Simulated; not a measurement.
Input

```
crystal:
  periodic: [false, false, false]
  atoms:
    - {symbol: C, position_ang: [-0.875760, -1.819101, -1.710759]}
    - {symbol: O, position_ang: [-1.371563, -0.899255, -2.270809]}
    - {symbol: S, position_ang: [-1.364493, -2.985206, -0.478967]}
    - {symbol: Zn, position_ang: [0.810705, -3.337760, -1.191806]}
basis:
  gaussian: {orbitals: def2-TZVPD}
magnetization: {spin_polarized: true, initial_magnetization: 2}
hamiltonian: {xc: {name: PBE0}}
output: {forces: true, orbitals: {seedname: orbitals}}
```

Command:

```sh
dft run input.yaml --threads 1 --pin off --max-ram 2610MiB --events-out events.jsonl --progress --plain --runs-dir runs
```

Geometry: B3LYP/6-31G*.

Theory: isolated molecule in a Gaussian basis; Kohn-Sham density functional theory, functional PBE0.

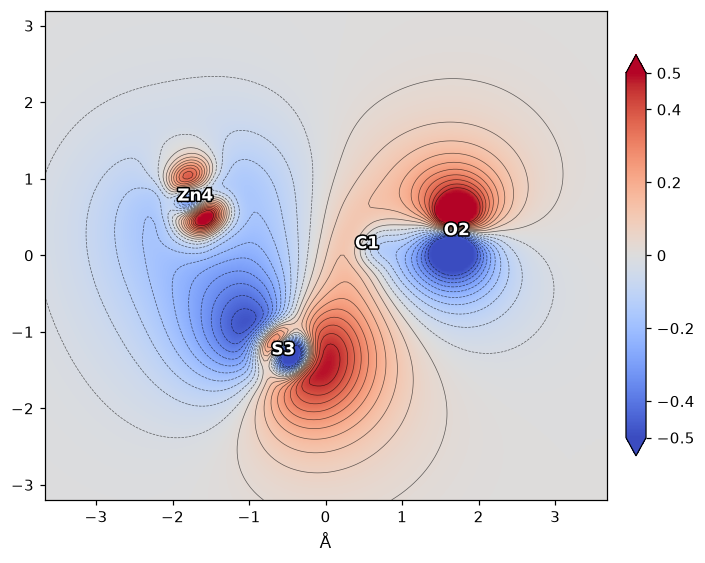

COSZn (SMILES O=[C]1[S][Zn]1) (triplet). The HOMO−1 (β) on the molecular plane (values in Å⁻³ᐟ²; the overall sign is arbitrary).

Where does this orbital lie, and at what energy?

By Hirshfeld shares it lies mainly on S3 (about 50 %), Zn4 (about 25 %), O2 (about 20 %) and C1 (about 5 %); it is symmetric in the molecular plane (an in-plane orbital: σ, lone-pair or in-plane π type). Its energy is −8.75 eV.

Cost: the run behind this (4 atoms in its input) took 32 s of wall time on one thread of Intel Xeon at 2.5 GHz (Skylake/Cascade Lake). The host was shared, so the time is rough. The program was a development build.
